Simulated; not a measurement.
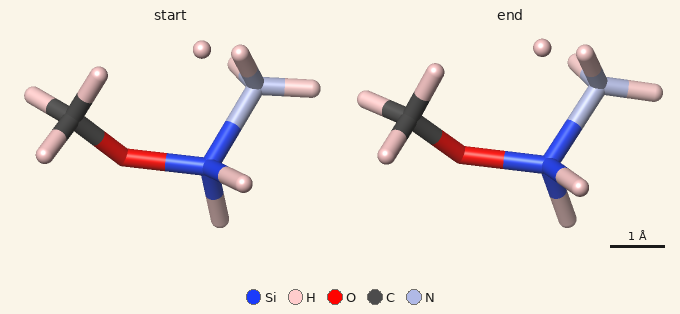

The structure of CH9NOSi before (left) and after (right) a constrained relaxation, at one scale.

The picture is a stick view, seen at a tilt.

The reaction that was planned forms Si1–N8, H2–H7 and breaks Si1–H2, H7–N8 (atoms numbered from 1 in input order).

These are results of RKS PBE0-D4/def2-SVP, not measurements. (held fixed: the distance between atoms 1 (Si) and 8 (N), the distance between atoms 2 (H) and 7 (H), the distance between atoms 1 (Si) and 2 (H), the distance between atoms 7 (H) and 8 (N), counting from 1; force threshold 0.04 eV/Å; at most 150 steps)

Question: Summarise the run.

Answer: An H atom moves most after the best rigid fit: 0.16 Å. Largest moves by element: H 0.16 Å, O 0.08 Å, N 0.06 Å, C 0.04 Å, Si 0.04 Å. Among the contacts that change: O–Si 1.592 → 1.636 Å, H–Si 1.443 → 1.479 Å, H–Si 1.459 → 1.492 Å, H–N 1.013 → 1.025 Å. Bond angles that change, for instance: H–Si–H 115.7° → 109.5°, H–N–H 111.1° → 117.0°, O–Si–H 98.2° → 103.4°. After 7 geometry steps the energy has fallen by 2.96 kcal/mol. The largest force component left free by the constraints goes from 1.1 to 0.013 eV/Å. The run took 12 s on 4 threads of Arm Neoverse V2 (shared host).
